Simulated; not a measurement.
# Run report: Al16P, geometry relaxation (part 2 of 2)

Al16P (slab, 17 atoms in the cell); DFT LDA, scalar-relativistic, plane waves, PAW, no spin polarisation; cutoff 420 eV, 2×3×1 k-mesh, Fermi–Dirac smearing of 0.05 eV. The input holds or restrains some coordinates. It belongs to a series of runs on one base structure; here: end point A relaxed.

Geometry of the input (Å; fractional positions):
```
8.1000  0.0000  0.0000
0.0000  5.7276  0.0000
0.0000  0.0000  15.2957
Al 0.2500  0.2500  0.0654
Al 0.7500  0.2500  0.0654
Al 0.2500  0.7500  0.0654
Al 0.7500  0.7500  0.0654
Al 0.0000  0.0000  0.1590
Al 0.5000  0.0000  0.1590
Al 0.0000  0.5000  0.1590
Al 0.5000  0.5000  0.1590
Al 0.2500  0.2500  0.2526
Al 0.7500  0.2500  0.2526
Al 0.2500  0.7500  0.2526
Al 0.7500  0.7500  0.2526
Al 0.0000  0.0000  0.3462
Al 0.5000  0.0000  0.3462
Al 0.0000  0.5000  0.3462
Al 0.5000  0.5000  0.3462
P  0.7479  0.7306  0.4044
```

```
NSCF: frozen V_eff on 4 k-points
the band table was solved once a step of the walk had ended and its energy, with any forces and stress, was formed, with the checks that follow a solve (1406 applications of the Hamiltonian). They found nothing against the state; the energy, forces and stress were not computed again (output.eigenvalues in the input reference)
WARN: The output density's exchange-correlation potential varies sharply where the density is thin. Do not read a vacuum level from v_tot or v_xc, or from such a field of the output density. On a cell that repeats whose density bears no net charge and no dipole along the vacuum's axis use v_es (v_loc + v_h of the components); under efield.dipole_correction with no amplitude use v_es + v_field, which holds any external_charges[].barrier, or the levels of the report's work_function block, which leave it out; under a non-zero efield.amplitude the vacuum is tilted and has no level; on a cell that repeats and bears such a dipole with no correction it is tilted too, and efield.dipole_correction with no amplitude gives each side of its ramp a level where efield: is served; in a cell that repeats whose density bears a net charge (total_charge, or a fill off its count) it is curved and has none; of a slab under crystal.periodic whose density bears no net charge use v_es, which has a level on each side, short of where the two are joined; of another it falls or rises all the way out and has none; of a slab beside external_charges read slab_vacuum_level instead, which it has where they leave it neutral. The grid or the basis barely resolves most such structure, and the values can differ between equally converged runs; as a rule a tighter scf.convergence.dr2_threshold does not remove it. Where the density itself ripples (under the LDA too) a higher basis.ecutwfc lessens it. The files hold the spikes' plane waves up to the density's cutoff. Files: v_tot_of_output_density and the like, and their columns of v_z.tsv (output.write_potential); v_xc_of_output_density and the like, and their columns of v_comp_z.tsv (output.write_potential_components). Measured: with its Gaussian average of σ = 0.25 Å subtracted twice, the exchange-correlation potential is over 0.1 eV at 156 of the grid points where the equally averaged density (valence and model cores) is under 1e-3 e/Å³, and 0.401 eV at the most among them, at an averaged density of 6.4e-5 e/Å³. The input density's (outcome.potential() and, of a run that writes arrays, v_tot and v_xc) is over 0.1 eV, so measured, at 155 points of its own thin density, 0.401 eV at the most. See output.write_potential in the manual, Limitations
SCF converged after 3 iterations
Free energy (F): -8926.421381 eV
Harris-Foulkes:  -8926.421381 eV  (|F-HF|=6.59e-8)
Internal energy: -8926.372594 eV  (E = F + TS)
E sigma→0 (E₀):  -8926.396988 eV
Entropy (-TS):   -0.048787 eV (-2.870 meV/atom)
Fermi energy:    0.368828 eV
--- Per-component energies (eV) ---
  E_band       = -197.013940
  E_kinetic    = 420.283907
  E_local      = -5114.463563  (includes V_loc(G=0)·N_el)
  E_nonlocal   = 214.144546
  E_hartree    = 2434.743436
  E_xc         = -678.831744
  E_vxc        = -514.271090  (∫ρ·V_xc dr)
  E_paw        = -7632.143226  (= ΣΔE_a)
  E_vpaw       = -72.197344  (= ΣTr[D̂ρ^β])
  E_aug_tail   = -0.000057  (compensation charges beyond the density's cutoff)
  E_ewald      = 1428.885293
  E_core_change = 1.008816  (= ΣΔE_core)
  E_smearing   = -0.048787  (= −TS)
  E_closure    = 0.000000  (closes the sum)
  Σ components = -8926.421381   (vs F -8926.421381, Δ=0.00e0)
--- Forces (eV/Å), atoms counted from 1 ---
  atom   1  Al     0.00043232     0.00183668     0.24324356
  atom   2  Al    -0.00077619    -0.00069407    -0.26006810
  atom   3  Al     0.00105806    -0.00297959     0.43916854
  atom   4  Al    -0.00005132    -0.00177979    -0.42594686
  atom   5  Al     0.00129228     0.00175301     0.00257244
  atom   6  Al    -0.00096072     0.00146003     0.00373942
  atom   7  Al    -0.00143067    -0.00342471    -0.00166810
  atom   8  Al     0.00122933    -0.00271306    -0.00079570
  atom   9  Al     0.00119270     0.00275315     0.00262132
  atom  10  Al    -0.00033836    -0.00405928     0.00778956
  atom  11  Al    -0.00042498    -0.00419731     0.00232739
  atom  12  Al     0.00057662     0.00097039     0.00079096
  atom  13  Al    -0.00584796     0.00242629    -0.00571175
  atom  14  Al     0.00319302     0.00110024    -0.00587315
  atom  15  Al    -0.01131409    -0.00022001    -0.00648748
  atom  16  Al     0.00908871     0.00188303    -0.00635167
  atom  17  P      0.00307804     0.00588732     0.01064778
  max |Σ_I F_I| component: 3.19e-6 eV/Å
--- Band table (eV) ---
  k-point 0: bands = ["-11.0573", "-9.4119", "-7.7406", "-7.6150", "-6.7559", "-5.6476", "-5.5158", "-5.4448", "-4.8824", "-3.8218", "-3.7131", "-3.5914", "-3.2665", "-3.2482", "-3.2172", "-2.8876", "-2.6836", "-1.8793", "-1.8781", "-1.8032", "-1.3677", "-1.0646", "-0.5654", "-0.4278", "-0.3920", "-0.1292", "0.2143", "0.5273", "1.2778", "1.3789", "1.8009", "1.9968", "2.1575", "2.2313", "2.2417", "2.3059", "2.3369", "2.9894", "3.3411", "3.6217", "3.6315", "3.7047", "3.7723", "4.5006"]
  k-point 1: bands = ["-10.9131", "-9.0894", "-7.8092", "-7.2576", "-7.1367", "-6.4863", "-5.8481", "-5.7004", "-5.2709", "-5.0165", "-4.4911", "-3.6423", "-3.6075", "-2.9279", "-2.4602", "-2.1044", "-1.9902", "-1.6317", "-1.3517", "-0.9293", "-0.5507", "-0.3823", "-0.0651", "-0.0005", "0.0716", "0.1613", "0.3198", "0.7977", "0.9444", "1.2462", "1.6922", "1.8972", "2.0702", "2.2425", "2.3622", "2.4007", "2.4841", "2.7064", "3.3521", "3.4774", "3.5444", "3.9479", "4.0010", "4.0786"]
  k-point 2: bands = ["-11.0140", "-9.1581", "-8.9376", "-6.8569", "-6.2189", "-5.3667", "-5.0627", "-5.0204", "-4.7848", "-4.7644", "-4.7405", "-4.1537", "-3.3946", "-3.3583", "-2.7345", "-2.5898", "-2.4000", "-2.2292", "-2.0941", "-1.2193", "-1.1842", "-0.8281", "-0.6299", "-0.6158", "-0.3361", "-0.2000", "0.3077", "0.6755", "0.6909", "1.0089", "1.4361", "1.6406", "2.0361", "2.0495", "2.2160", "2.5997", "3.0444", "3.2289", "3.3970", "3.5954", "3.6098", "3.6934", "3.8939", "4.1180"]
  k-point 3: bands = ["-10.8896", "-8.6659", "-8.6324", "-7.4159", "-7.1905", "-6.3743", "-5.9684", "-5.0053", "-4.8123", "-4.4888", "-4.3450", "-3.7219", "-3.1822", "-2.9967", "-2.7197", "-2.5647", "-2.1765", "-1.7839", "-1.7035", "-1.5623", "-1.4241", "-1.1044", "-0.5917", "-0.3367", "-0.1787", "0.2561", "0.9164", "0.9371", "1.2261", "1.5539", "1.9188", "2.0562", "2.5762", "2.6106", "2.7523", "2.7882", "2.9432", "3.2623", "3.4474", "3.9512", "4.0882", "4.1988", "4.2860", "4.3506"]
--- Relaxed structure (6 steps of the walk, 6 accepted, 0 SCFs on fresh bases) ---
  F+E_penalty+E_count = -8926.42138113 eV   max|allowed force component| = 1.131e-2 eV/Å
  atoms:
    - { symbol: Al, position: [0.25, 0.24999999999999997, 0.06537799999999999] }
    - { symbol: Al, position: [0.75, 0.24999999999999997, 0.06537799999999999] }
    - { symbol: Al, position: [0.25, 0.75, 0.06537799999999999] }
    - { symbol: Al, position: [0.75, 0.75, 0.06537799999999999] }
    - { symbol: Al, position: [0.0006468533842286837, 0.0028997085510070863, 0.14909702892977988] }
    - { symbol: Al, position: [0.4993494207763392, 0.002920541594656716, 0.14899245974070505] }
    - { symbol: Al, position: [0.0008838484986945378, 0.49676344125010663, 0.14923242069724402] }
    - { symbol: Al, position: [0.49912839285053945, 0.4967022977958368, 0.14912762007438926] }
    - { symbol: Al, position: [0.2499111444300551, 0.24920120307615864, 0.24684385445242366] }
    - { symbol: Al, position: [0.7500976543795498, 0.24967813440786457, 0.23353268504853847] }
    - { symbol: Al, position: [0.2500336943971851, 0.7497976786646405, 0.2517710138176177] }
    - { symbol: Al, position: [0.7498847388312035, 0.7494066224001392, 0.23040206370668675] }
    - { symbol: Al, position: [-0.014279884700910768, 0.012607054388187277, 0.3267056516289876] }
    - { symbol: Al, position: [0.5142794305902173, 0.012919586114097019, 0.3266025023317793] }
    - { symbol: Al, position: [-0.013776980388377068, 0.4860774201831603, 0.32674556189745657] }
    - { symbol: Al, position: [0.5137549735202146, 0.48566939849581575, 0.32663815880034086] }
    - { symbol: P, position: [0.7490598696547752, 0.7485315019920413, 0.38392449860642675] }
```

**Trajectory as extended XYZ (Å, eV, eV/Å), 6 frames, from step=1 to step=6**
```
17
Lattice="8.1000 0.0000 0.0000 0.0000 5.7276 0.0000 0.0000 0.0000 15.2957" Properties=species:S:1:pos:R:3:forces:R:3 step=1 energy=-8925.77857
Al    2.0250    1.4319    1.0000    0.0055   0.0518   0.6002
Al    6.0750    1.4319    1.0000    0.0008  -0.0915   0.6239
Al    2.0250    4.2957    1.0000    0.0063  -0.0254   0.5331
Al    6.0750    4.2957    1.0000   -0.0068   0.0862   0.5713
Al    0.0000    0.0000    2.4319   -0.2695   0.1666   0.1052
Al    4.0500    0.0000    2.4319    0.2682   0.1574   0.0994
Al    0.0000    2.8638    2.4319   -0.2374  -0.1765   0.1551
Al    4.0500    2.8638    2.4319    0.2364  -0.1688   0.1493
Al    2.0250    1.4319    3.8638   -0.0023  -0.0291   0.0373
Al    6.0750    1.4319    3.8638    0.0024  -0.0951  -0.5329
Al    2.0250    4.2957    3.8638    0.0073   0.0106   0.3611
Al    6.0750    4.2957    3.8638    0.0008   0.0485  -1.2002
Al    0.0000    0.0000    5.2957   -0.1176   0.3185  -0.3463
Al    4.0500    0.0000    5.2957    0.1251   0.3299  -0.3417
Al    0.0000    2.8638    5.2957   -0.1002  -0.3394  -0.3591
Al    4.0500    2.8638    5.2957    0.0840  -0.3676  -0.3682
P     6.0583    4.1843    6.1857   -0.0029   0.1238  -0.0866
17
Lattice="8.1000 0.0000 0.0000 0.0000 5.7276 0.0000 0.0000 0.0000 15.2957" Properties=species:S:1:pos:R:3:forces:R:3 step=2 energy=-8926.23792
Al    2.0250    1.4319    1.0000    0.0046   0.0513   0.5494
Al    6.0750    1.4319    1.0000   -0.0046  -0.0500   0.2889
Al    2.0250    4.2957    1.0000    0.0045  -0.0322   0.6137
Al    6.0750    4.2957    1.0000   -0.0043   0.0422   0.2008
Al   -0.0271    0.0194    2.4136    0.0755  -0.0043  -0.1229
Al    4.0769    0.0184    2.4124   -0.0740  -0.0032  -0.1259
Al   -0.0232    2.8400    2.4239    0.0664  -0.0083  -0.1250
Al    4.0730    2.8407    2.4224   -0.0643  -0.0096  -0.1306
Al    2.0243    1.4254    3.8417   -0.0024  -0.0106   0.0027
Al    6.0753    1.4165    3.7205   -0.0010   0.0181  -0.1651
Al    2.0262    4.2967    3.9091   -0.0040   0.0034   0.1131
Al    6.0744    4.2999    3.6692   -0.0045  -0.0199  -0.2689
Al   -0.0433    0.0521    5.1733   -0.1327   0.0834  -0.1679
Al    4.0935    0.0542    5.1733    0.1409   0.0834  -0.1667
Al   -0.0422    2.8127    5.1698   -0.1224  -0.1275  -0.1701
Al    4.0900    2.8094    5.1679    0.1197  -0.1401  -0.1731
P     6.0578    4.2055    6.0192    0.0025   0.1242  -0.1533
17
Lattice="8.1000 0.0000 0.0000 0.0000 5.7276 0.0000 0.0000 0.0000 15.2957" Properties=species:S:1:pos:R:3:forces:R:3 step=3 energy=-8926.40884
Al    2.0250    1.4319    1.0000    0.0030   0.0331   0.2446
Al    6.0750    1.4319    1.0000   -0.0022  -0.0219  -0.3473
Al    2.0250    4.2957    1.0000    0.0020  -0.0287   0.4871
Al    6.0750    4.2957    1.0000    0.0002   0.0099  -0.5288
Al    0.0039    0.0154    2.2890    0.0530  -0.0217  -0.0681
Al    4.0462    0.0147    2.2866   -0.0551  -0.0181  -0.0653
Al    0.0065    2.8394    2.2966    0.0454   0.0234  -0.0733
Al    4.0439    2.8396    2.2933   -0.0473   0.0202  -0.0707
Al    2.0241    1.4206    3.7799    0.0033   0.0139  -0.0185
Al    6.0758    1.4201    3.5528    0.0018   0.0159   0.1806
Al    2.0254    4.2927    3.8971    0.0004  -0.0088  -0.1264
Al    6.0736    4.3004    3.5052    0.0007  -0.0291   0.2164
Al   -0.1074    0.0783    4.9926   -0.0881  -0.0542   0.0488
Al    4.1594    0.0803    4.9919    0.0808  -0.0586   0.0449
Al   -0.1096    2.7788    4.9918   -0.0592   0.0184   0.0372
Al    4.1585    2.7734    4.9891    0.0532   0.0209   0.0347
P     6.0600    4.2417    5.8540    0.0082   0.0853   0.0043
17
Lattice="8.1000 0.0000 0.0000 0.0000 5.7276 0.0000 0.0000 0.0000 15.2957" Properties=species:S:1:pos:R:3:forces:R:3 step=4 energy=-8926.41719
Al    2.0250    1.4319    1.0000   -0.0007  -0.0103   0.2836
Al    6.0750    1.4319    1.0000   -0.0027   0.0042  -0.2299
Al    2.0250    4.2957    1.0000    0.0004  -0.0036   0.4316
Al    6.0750    4.2957    1.0000   -0.0010  -0.0104  -0.3687
Al    0.0064    0.0060    2.2844   -0.0125   0.0519   0.0161
Al    4.0428    0.0060    2.2826    0.0170   0.0519   0.0170
Al    0.0123    2.8485    2.2899   -0.0170  -0.0438  -0.0196
Al    4.0372    2.8478    2.2881    0.0202  -0.0426  -0.0197
Al    2.0245    1.4229    3.7869   -0.0036  -0.0056   0.0007
Al    6.0758    1.4324    3.5737   -0.0011  -0.0329  -0.0619
Al    2.0259    4.2906    3.8423   -0.0043   0.0139   0.0584
Al    6.0732    4.2785    3.5352    0.0010   0.0442  -0.1079
Al   -0.1366    0.0719    5.0013    0.0753   0.0306  -0.0208
Al    4.1858    0.0743    4.9999   -0.0764   0.0288  -0.0225
Al   -0.1237    2.7886    4.9989    0.0581  -0.0389   0.0082
Al    4.1727    2.7848    4.9972   -0.0577  -0.0341   0.0086
P     6.0648    4.2900    5.8867    0.0050  -0.0031   0.0267
17
Lattice="8.1000 0.0000 0.0000 0.0000 5.7276 0.0000 0.0000 0.0000 15.2957" Properties=species:S:1:pos:R:3:forces:R:3 step=5 energy=-8926.42138
Al    2.0250    1.4319    1.0000    0.0004   0.0018   0.2433
Al    6.0750    1.4319    1.0000   -0.0008  -0.0007  -0.2601
Al    2.0250    4.2957    1.0000    0.0011  -0.0030   0.4392
Al    6.0750    4.2957    1.0000   -0.0001  -0.0018  -0.4260
Al    0.0052    0.0166    2.2805    0.0013   0.0018   0.0026
Al    4.0447    0.0167    2.2789   -0.0010   0.0015   0.0037
Al    0.0072    2.8452    2.2826   -0.0014  -0.0035  -0.0017
Al    4.0429    2.8449    2.2810    0.0012  -0.0028  -0.0008
Al    2.0243    1.4273    3.7756    0.0012   0.0027   0.0025
Al    6.0758    1.4300    3.5720   -0.0003  -0.0041   0.0078
Al    2.0253    4.2945    3.8510   -0.0004  -0.0042   0.0023
Al    6.0741    4.2923    3.5242    0.0006   0.0010   0.0008
Al   -0.1157    0.0722    4.9972   -0.0059   0.0024  -0.0057
Al    4.1657    0.0740    4.9956    0.0032   0.0011  -0.0059
Al   -0.1116    2.7840    4.9978   -0.0113  -0.0002  -0.0065
Al    4.1614    2.7817    4.9962    0.0091   0.0019  -0.0063
P     6.0674    4.2873    5.8724    0.0031   0.0059   0.0107
17
Lattice="8.1000 0.0000 0.0000 0.0000 5.7276 0.0000 0.0000 0.0000 15.2957" Properties=species:S:1:pos:R:3:forces:R:3 step=6 energy=-8926.42138
Al    2.0250    1.4319    1.0000    0.0004   0.0018   0.2432
Al    6.0750    1.4319    1.0000   -0.0008  -0.0007  -0.2601
Al    2.0250    4.2957    1.0000    0.0011  -0.0030   0.4392
Al    6.0750    4.2957    1.0000   -0.0001  -0.0018  -0.4259
Al    0.0052    0.0166    2.2805    0.0013   0.0018   0.0026
Al    4.0447    0.0167    2.2789   -0.0010   0.0015   0.0037
Al    0.0072    2.8452    2.2826   -0.0014  -0.0034  -0.0017
Al    4.0429    2.8449    2.2810    0.0012  -0.0027  -0.0008
Al    2.0243    1.4273    3.7756    0.0012   0.0028   0.0026
Al    6.0758    1.4300    3.5720   -0.0003  -0.0041   0.0078
Al    2.0253    4.2945    3.8510   -0.0004  -0.0042   0.0023
Al    6.0741    4.2923    3.5242    0.0006   0.0010   0.0008
Al   -0.1157    0.0722    4.9972   -0.0058   0.0024  -0.0057
Al    4.1657    0.0740    4.9956    0.0032   0.0011  -0.0059
Al   -0.1116    2.7840    4.9978   -0.0113  -0.0002  -0.0065
Al    4.1614    2.7817    4.9962    0.0091   0.0019  -0.0064
P     6.0674    4.2873    5.8724    0.0031   0.0059   0.0106
```

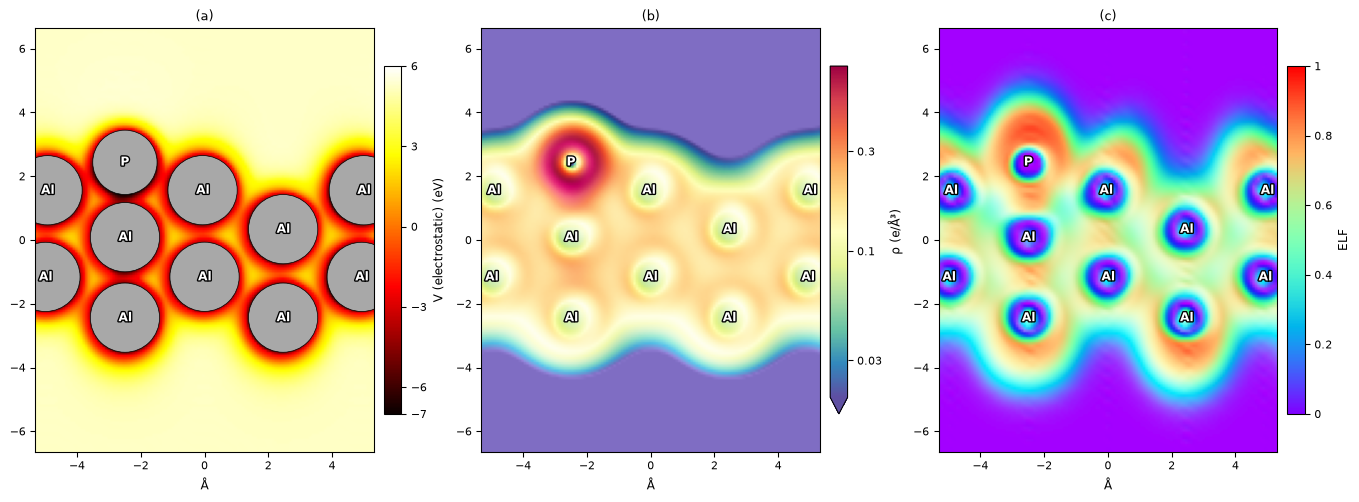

(a) electrostatic potential (local pseudopotential plus Hartree) felt by an electron; (b) valence electron density; (c) electron localisation function on the (110) plane of the calculation cell, a cut from vacuum to vacuum. Grey discs, where drawn, cover atomic cores. Al–P (2.35 Å): the density is about 0.49 e/Å³ at the midpoint; the ELF peaks at about 0.85 between the atoms, which marks localised, shared-pair bonding. Al–Al (2.52 Å): the density is about 0.3 e/Å³ at the midpoint; the ELF peaks at about 0.80 between the atoms, which marks a shared electron pair. Al–P (2.58 Å): ρ at the midpoint is about 0.33 e/Å³; the ELF is about 0.75 at the midpoint. The density dies away to nearly zero in the vacuum. The plotted fields are those of the smooth pseudo-waves, so they aren't physical inside the PAW spheres.

Run time: the LDA relaxation behind this (17 atoms in its input) took 36 s of wall time on one thread of Intel Xeon Platinum 8488C (Sapphire Rapids), with a peak memory of 0.63 GiB. The command was `dft run input.yaml --threads 1 --pin off --max-ram 3072MiB --backend cpu --events-out ev --progress --plain --runs-dir out`. The host was shared, and the program was a development build.
